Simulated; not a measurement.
**Geometry relaxation of La2As2O (part 1 of 2)**

- system: La2As2O (slab, 5 atoms in the cell)
- method: DFT PBE, scalar-relativistic, plane waves, PAW, no spin polarisation

The input holds or restrains some coordinates. Forces given for the steps count only the free coordinates. It belongs to a series of runs on one base structure; here: O over the place (1/4, 2/4) of the surface cell, its height relaxed. Figures and captions count atoms from 1; the log counts them from 0 in places.

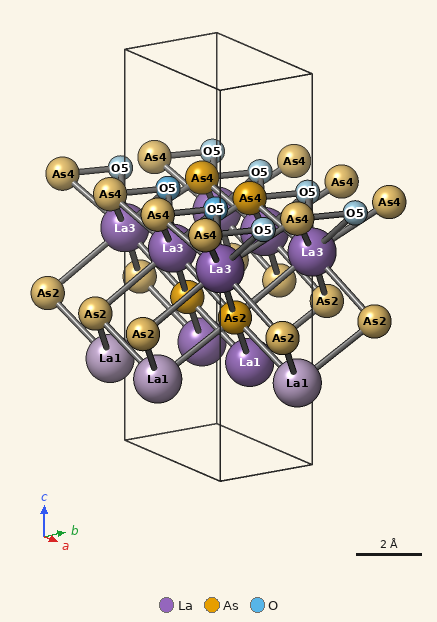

*The structure as given in the input (ball-and-stick view of the 2 × 1 repeat of the cell, with the vacuum cut short, seen slightly off an axis; neighbours outside the cell are drawn fainter; atoms are numbered from 1 in the order of the input). An atom can appear more than once, as a periodic image.*

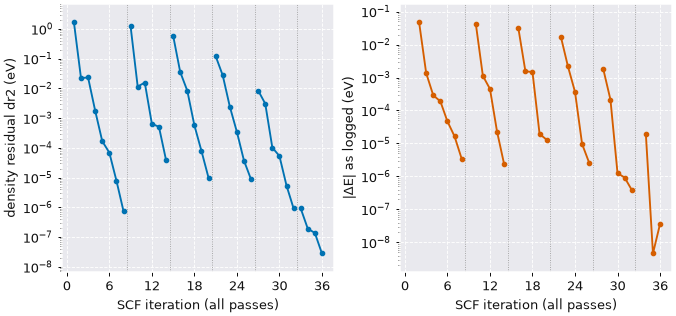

*Convergence of the self-consistent field: density residual dr2 and size of the energy change against the SCF iteration. The dotted lines part the SCF passes of the relaxation: geometry steps, rejected trials and re-solves on a re-selected basis.*

The 6 passes take 4 to 8 iterations each, 36 in all.

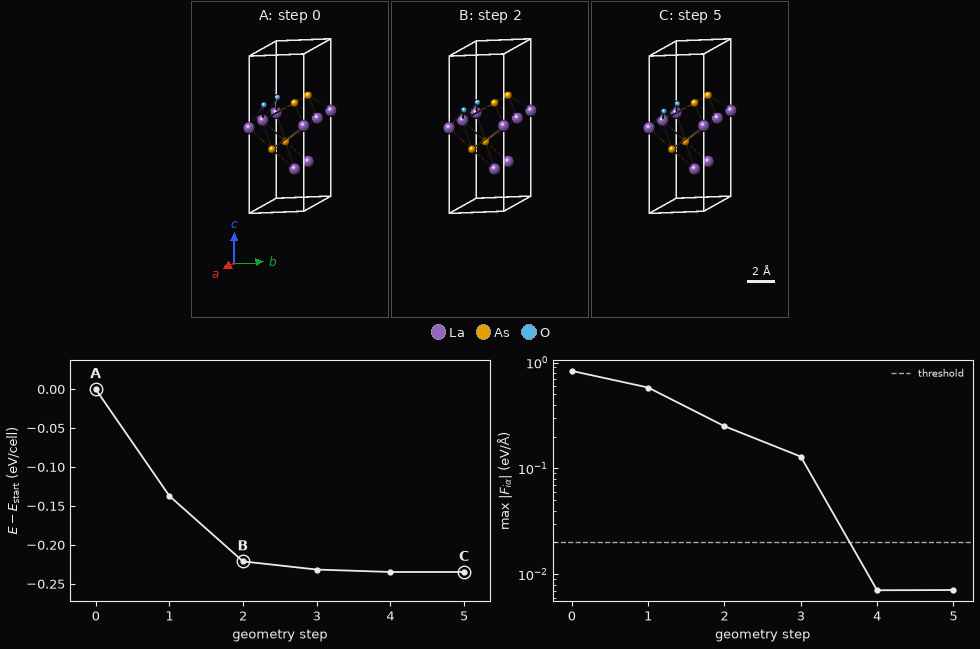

*Frames of the restrained relaxation (ball-and-stick view of the 2 × 1 repeat of the cell, with the vacuum cut short, seen slightly off an axis) above the curves, on which the letters mark them (the first geometry is step 0 here and step 1 in the log).*

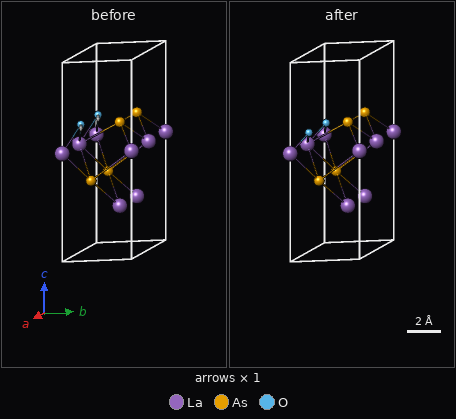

*Before (left) and after (right) the restrained relaxation, at one scale (ball-and-stick view of the 2 × 1 repeat of the cell, with the vacuum cut short, seen slightly off an axis). The white arrows give the displacements, at true length.*

The energy falls by 0.235 eV per cell of the calculation in 5 geometry steps. The largest force component goes from 0.83 to 0.0071 eV/Å. The atom that moves furthest is O5 (0.50 Å). La and As stay in place. The cell doesn't change. Distances before and after: La3–O5 2.735 → 2.495 Å, As4–O5 1.898 → 1.942 Å. Among the angles that change: La3–O5–La3 106.4° → 122.8°, La3–As4–O5 152.9° → 138.0°, La3–As4–O5 65.5° → 57.9°. (Atoms are counted from 1 in the order of the input.)

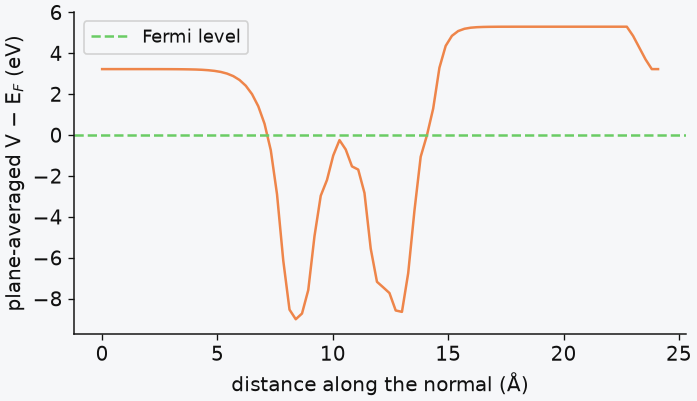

*Plane average of the electrostatic potential energy of an electron across the cell, from the Fermi level.*

The vacuum level lies 5.30 eV above the Fermi level on the upper side and 3.22 eV on the lower.

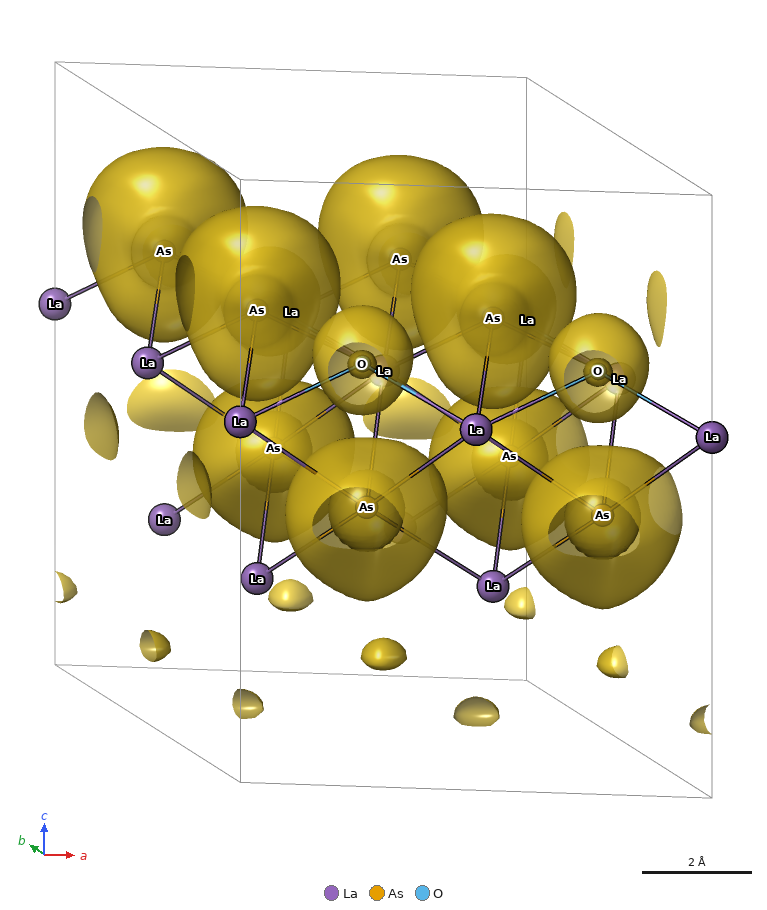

*Isosurface of the electron localisation function at 0.6 (yellow), seen slightly off an axis. Core shells and regions of very low density are left out. Sticks mark near contacts.*

Profiles from the grid: As–O (1.94 Å): the ELF peaks at about 0.75 between the atoms. La–O (2.49 Å): the ELF is about 0.20 at the midpoint; a polar contact without a shared pair, in a metal. In a PAW calculation such maps are meaningful between the atoms, not at the nuclei.

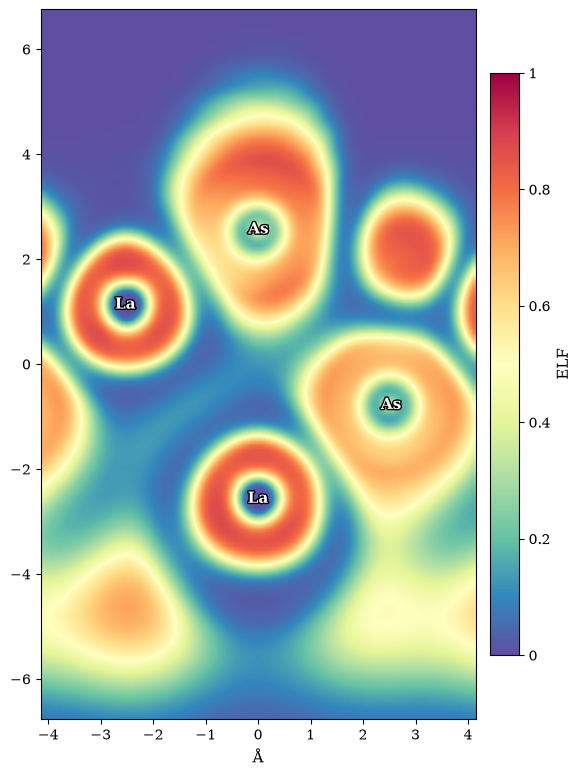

*ELF on the (110) plane of the calculation cell, a cut from vacuum to vacuum.*

The section cuts through La and As sites. La–As (2.91 Å): the ELF peaks at about 0.60 in the valence shell of As, 0.9 Å from its nucleus, and drops to about 0.20 between the two atoms (no shared pair; the contact is polar). La–As (3.10 Å): the ELF peaks at about 0.65 in the valence shell of As, 1.1 Å from its nucleus, and drops to about 0.25 between the two atoms; a polar contact without a shared pair, in a metal. The strong features right at La lie inside the PAW spheres (semicore, d or f shells) and say nothing about bonding.

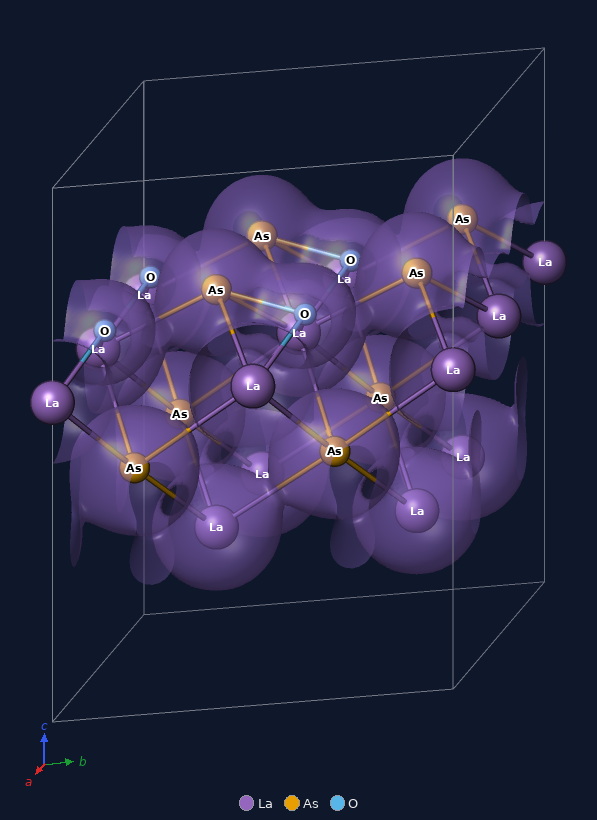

*Isosurface of the valence charge density (pseudo) at 0.2 e/Å³ (purple), seen slightly off an axis. Sticks mark near contacts.*

At this value the density is joined into sheets; it holds about 85 % of the electrons treated as valence (semicore included). On the grid the lowest density along these lines, outside the cores, is 0.77 e/Å³ (As–O, 1.94 Å), 0.36 e/Å³ (La–O, 2.49 Å), 0.27 e/Å³ (La–As, 2.91 Å) and 0.23 e/Å³ (La–As, 3.10 Å).

These pictures come from the run below.

### Input file
```yaml
crystal:
  lattice:
    - [4.3798773225, 0.0, 0.0]
    - [-2.1899386613, 3.7930850268, 0.0]
    - [0.0, 0.0, 24.3642322881]
  atoms:
    - { symbol: La, position: [0.3333333333, 0.6666666667, 0.3488720637] }
    - { symbol: As, position: [0.6666666667, 0.3333333333, 0.4222615064] }
    - { symbol: La, position: [0.0, 0.0, 0.5007122547] }
    - { symbol: As, position: [0.3333333333, 0.6666666667, 0.5594880714] }
    - { symbol: O, position: [0.5833333333, 1.1666666667, 0.5627715732] }
basis:
  ecutwfc: 420
kpoints:
  mp_grid: { grid: [9, 9, 1] }
hamiltonian:
  xc: pbe
scf:
  occupations: { method: gaussian, width: 0.1 }
output:
  forces: true
  eigenvalues: true
  write_density: true
  write_potential: true
  elf: true
  volumetric_format: npy
relax:
  adjacent_minimum: "off"
  f_tol: 0.02
  max_steps: 25
  constraints: [{ sites: [0, 1, 2, 3] }, { site: 4, fix: xy }]
efield:
  axis: 3
  dipole_correction: true
  ramp_width: 0.04
```

Run as:
```bash
dft run input.yaml --threads 2 --pin off --max-ram 4096MiB --backend cpu --events-out ev --progress --plain --runs-dir out
```

### Output
```
Engine: dft, x86_64-unknown-linux-gnu
Pseudopotentials: kind: paw
Pseudopotential: La, paw, valence charge 11, recommended cutoff 420 eV (normal), La.paw
Pseudopotential: As, paw, valence charge 15, recommended cutoff 420 eV (normal), As.paw
Pseudopotential: O, paw, valence charge 6, recommended cutoff 420 eV (normal), O.paw
Functional definition: PBE
  parameter kappa = 0.804
  parameter beta = 0.06672455060314922
  exchange = pbe_x(kappa = kappa, mu = beta*pi^2/3)
  correlation = pbe_c(beta = beta)
Crystal: 5 atoms, lattice volume = 404.769 Å³
Basis set: ecut = 420 eV, 7983 PW (Γ), exchange–correlation on 60×60×360 points (8 copies of the dense FFT grid, shifted against one another)
Bands: 35, of which v1, the nominal top of the filled ones, is band 29 counted from 1 (28 counted from 0)
Symmetry: 2 space group operations
Space group: Cm (ITA 8), of the structure as read, at distance tolerance 7.4e-5 Å
k-points: 25 of 81 (time reversal used)
Non-local potential: La, projectors of the file, l = 0: 3, l = 1: 2, l = 2: 2, l = 3: 3
Non-local potential: As, projectors of the file, l = 0: 2, l = 1: 2, l = 2: 3, l = 3: 1
Non-local potential: O, projectors of the file, l = 0: 2, l = 1: 2, l = 2: 1
PAW form: soft (Blöchl's): semilocal exchange-correlation on the pseudo side does not see the compensation charge
PAW one-centre angular grid: La, 590 points (default); XC on 64 Gauss nodes
PAW one-centre angular grid: As, 590 points (default); XC on 64 Gauss nodes
PAW one-centre angular grid: O, 110 points (default); XC on 64 Gauss nodes
Initial density: superposition of atomic densities (neutral atoms: chi_scale 0, normalization atom), corrected by the library's trained network
Initial wavefunctions: pseudopotential atomic-orbital guess
Functional: x = pbe(κ = 0.804, μ = 0.2195149727645171), c = pbe(β = 0.06672455060314922)
SCF iter   1: F=—  HF=-22781.586496 eV  |F-HF|=—  |Δ(HF+E_count)|=         —  Δρ=4.94e-3  dr2=1.68e0  ethr=1.77e-3  p=-0.231 e·Å  D=-1.03e-1 V/Å  ΔV_dip=2.52 eV  dr2_dipole=6.84e-1  V_vac-E_F(+/−)=5.54/3.02 eV  ⟨swp⟩=7.9  Hψ=3798  notcnv=0
efield: sawtooth ramp at fractional position 0.9358 (placed from the atoms, in the widest stretch of the axis that holds none; the zero of the levels goes with the place), width 0.0400; the density the first Hamiltonian is built on has a dipole p = -0.231 e·Å; the dipole correction subtracts the counter field D = -1.03e-1 V/Å, which shifts the + side's vacuum level by +2.52 eV against the − side's; the planar-averaged density in the ramp window peaks in size at 4.2e-6 e/Å³
preconditioner: auto → LDOS  [metal: Δε(μ)=0.051 eV  Ē_g=4.381 eV  σ=0.100 eV  W_gap=0.28  n_scr=68 (ndim 8)  ℏωp=8.3 eV  f_vac=0.615  D(μ)=5.63/eV (n_scr^D=12)  β→1.0]
SCF iter   2: F=—  HF=-22781.538879 eV  |F-HF|=—  |Δ(HF+E_count)|=   4.76e-2  Δρ=1.13e-3  dr2=2.22e-2  ethr=1.77e-3  p=-0.204 e·Å  D=-9.11e-2 V/Å  ΔV_dip=2.22 eV  dr2_dipole=7.17e-3  V_vac-E_F(+/−)=5.40/3.19 eV  ⟨swp⟩=2.2  Hψ=1194  notcnv=0  defer=3
SCF iter   3: F=—  HF=-22781.540243 eV  |F-HF|=—  |Δ(HF+E_count)|=   1.36e-3  Δρ=8.38e-4  dr2=2.33e-2  ethr=3.82e-5  p=-0.197 e·Å  D=-8.80e-2 V/Å  ΔV_dip=2.14 eV  dr2_dipole=7.30e-3  V_vac-E_F(+/−)=5.41/3.27 eV  ⟨swp⟩=2.5  Hψ=1237  notcnv=0  defer=3
SCF iter   4: F=—  HF=-22781.540532 eV  |F-HF|=—  |Δ(HF+E_count)|=   2.88e-4  Δρ=4.23e-4  dr2=1.78e-3  ethr=3.82e-5  p=-0.195 e·Å  D=-8.70e-2 V/Å  ΔV_dip=2.12 eV  dr2_dipole=2.47e-5  V_vac-E_F(+/−)=5.40/3.28 eV  ⟨swp⟩=2.2  Hψ=1138  notcnv=0  defer=3
SCF iter   5: F=—  HF=-22781.540342 eV  |F-HF|=—  |Δ(HF+E_count)|=   1.90e-4  Δρ=1.29e-4  dr2=1.68e-4  ethr=3.07e-6  p=-0.194 e·Å  D=-8.66e-2 V/Å  ΔV_dip=2.11 eV  dr2_dipole=1.95e-5  V_vac-E_F(+/−)=5.40/3.29 eV  ⟨swp⟩=2.0  Hψ=1408  notcnv=0  defer=3
SCF iter   6: F=—  HF=-22781.540388 eV  |F-HF|=—  |Δ(HF+E_count)|=   4.67e-5  Δρ=5.44e-5  dr2=6.91e-5  ethr=2.90e-7  p=-0.193 e·Å  D=-8.65e-2 V/Å  ΔV_dip=2.11 eV  dr2_dipole=1.65e-5  V_vac-E_F(+/−)=5.40/3.30 eV  ⟨swp⟩=2.1  Hψ=1352  notcnv=0  defer=3
iter 7 did not close the SCF: its close was put off until two iterations running show no level that it waits for move by more than its bar (scf_convergence_deferred on its scf_iter line)
SCF iter   7: F=-22781.540403 eV  HF=-22781.540405 eV  |F-HF|=1.60e-6  |Δ(HF+E_count)|=   1.65e-5  Δρ=2.53e-5  dr2=7.93e-6  ethr=1.72e-8  p=-0.193 e·Å  D=-8.64e-2 V/Å  ΔV_dip=2.11 eV  dr2_dipole=3.94e-7  V_vac-E_F(+/−)=5.40/3.30 eV  ⟨swp⟩=17.6  Hψ=8633  notcnv=0
SCF iter   8: F=-22781.540408 eV  HF=-22781.540408 eV  |F-HF|=1.98e-7  |Δ(HF+E_count)|=   3.48e-6  Δρ=7.76e-6  dr2=7.48e-7  ethr=1.37e-8  p=-0.193 e·Å  D=-8.64e-2 V/Å  ΔV_dip=2.11 eV  dr2_dipole=2.48e-7  V_vac-E_F(+/−)=5.40/3.30 eV  ⟨swp⟩=12.3  Hψ=7602  notcnv=0
SCF 1 converged in 8 iterations: F = -22781.540408 eV  dr2 = 7.48e-7
  greatest PAW one-centre occupation: 0.999 electrons in one spin orbital (limit 2), on the As atom at site 3 (counted from 0), in its partial waves of l = 2
relax step   1: F+E_penalty+E_count = -22781.54040802 eV  Δ(F+E_penalty+E_count) = +0.000e0 eV  max|allowed force component| = 8.348e-1 eV/Å  Δτ_max = 0.0000 Å  (8 SCF iters, dr2 threshold 1.00e-5 eV, accepted)
Initial density: handed on by an earlier stage of this run
Initial wavefunctions: those handed on with the density
iter 1 solved again at ethr=1.94e-3 eV; its pass at ethr=3.10e-3 eV (dr2=1.12e0 eV) is discarded
SCF iter   1: F=—  HF=-22781.720069 eV  |F-HF|=—  |Δ(HF+E_count)|=         —  Δρ=8.49e-3  dr2=1.21e0  ethr=1.94e-3  p=-0.193 e·Å  D=-8.64e-2 V/Å  ΔV_dip=2.11 eV  dr2_dipole=3.91e-1  V_vac-E_F(+/−)=5.48/3.37 eV  ⟨swp⟩=1.0  Hψ=3061  notcnv=0  defer=3
efield: sawtooth ramp at fractional position 0.9358 (handed on by an earlier solve), width 0.0400; the density the first Hamiltonian is built on has a dipole p = -0.193 e·Å; the dipole correction subtracts the counter field D = -8.64e-2 V/Å, which shifts the + side's vacuum level by +2.11 eV against the − side's; the planar-averaged density in the ramp window peaks in size at 9.5e-7 e/Å³
preconditioner: auto → LDOS  [metal: Δε(μ)=0.021 eV  Ē_g=4.610 eV  σ=0.100 eV  W_gap=0.12  n_scr=68 (ndim 8)  ℏωp=8.3 eV  f_vac=0.616  D(μ)=5.60/eV (n_scr^D=12)  β→1.0]
SCF iter   2: F=—  HF=-22781.676825 eV  |F-HF|=—  |Δ(HF+E_count)|=   4.32e-2  Δρ=1.47e-3  dr2=1.15e-2  ethr=1.94e-3  p=-0.187 e·Å  D=-8.35e-2 V/Å  ΔV_dip=2.03 eV  dr2_dipole=1.77e-3  V_vac-E_F(+/−)=5.35/3.32 eV  ⟨swp⟩=1.8  Hψ=964  notcnv=0  defer=3
SCF iter   3: F=—  HF=-22781.677947 eV  |F-HF|=—  |Δ(HF+E_count)|=   1.12e-3  Δρ=8.82e-4  dr2=1.57e-2  ethr=1.99e-5  p=-0.192 e·Å  D=-8.58e-2 V/Å  ΔV_dip=2.09 eV  dr2_dipole=4.27e-3  V_vac-E_F(+/−)=5.38/3.29 eV  ⟨swp⟩=3.0  Hψ=1452  notcnv=0  defer=3
SCF iter   4: F=—  HF=-22781.677496 eV  |F-HF|=—  |Δ(HF+E_count)|=   4.52e-4  Δρ=2.31e-4  dr2=6.45e-4  ethr=1.99e-5  p=-0.192 e·Å  D=-8.57e-2 V/Å  ΔV_dip=2.09 eV  dr2_dipole=7.98e-6  V_vac-E_F(+/−)=5.37/3.29 eV  ⟨swp⟩=2.0  Hψ=1070  notcnv=0  defer=3
SCF iter   5: F=—  HF=-22781.677473 eV  |F-HF|=—  |Δ(HF+E_count)|=   2.29e-5  Δρ=1.67e-4  dr2=5.12e-4  ethr=1.11e-6  p=-0.192 e·Å  D=-8.59e-2 V/Å  ΔV_dip=2.09 eV  dr2_dipole=1.22e-4  V_vac-E_F(+/−)=5.37/3.28 eV  ⟨swp⟩=2.1  Hψ=1286  notcnv=0  defer=3
SCF iter   6: F=-22781.677452 eV  HF=-22781.677475 eV  |F-HF|=2.36e-5  |Δ(HF+E_count)|=   2.35e-6  Δρ=5.28e-5  dr2=3.91e-5  ethr=7.51e-8  p=-0.192 e·Å  D=-8.60e-2 V/Å  ΔV_dip=2.10 eV  dr2_dipole=7.64e-6  V_vac-E_F(+/−)=5.37/3.28 eV  ⟨swp⟩=19.0  Hψ=9681  notcnv=0
SCF 2 converged in 6 iterations: F = -22781.677452 eV  dr2 = 3.91e-5
  Residual-converged pass: ⟨swp⟩=1.1  Hψ=978  notcnv=0  max |occ|·‖R‖ = 7.1e-9 eV (tolerance 1.0e-8 eV)  dr2=3.91e-5  dr2_onsite=3.54e-7  max |Δocc| = 9.6e-11
relax step   2: F+E_penalty+E_count = -22781.67745164 eV  Δ(F+E_penalty+E_count) = -1.370e-1 eV  max|allowed force component| = 5.817e-1 eV/Å  Δτ_max = 0.1950 Å  (6 SCF iters, dr2 threshold 4.36e-5 eV, accepted)
iter 1 solved again at ethr=9.51e-4 eV; its pass at ethr=3.10e-3 eV (dr2=5.51e-1 eV) is discarded
```

Time and hardware: the PBE relaxation behind this (5 atoms in its input) needed 1.8 min of wall time on 2 threads of Intel Xeon Platinum 8488C (Sapphire Rapids), with a peak memory of 0.78 GiB. The host was shared, so the time is rough. The program was a development build.
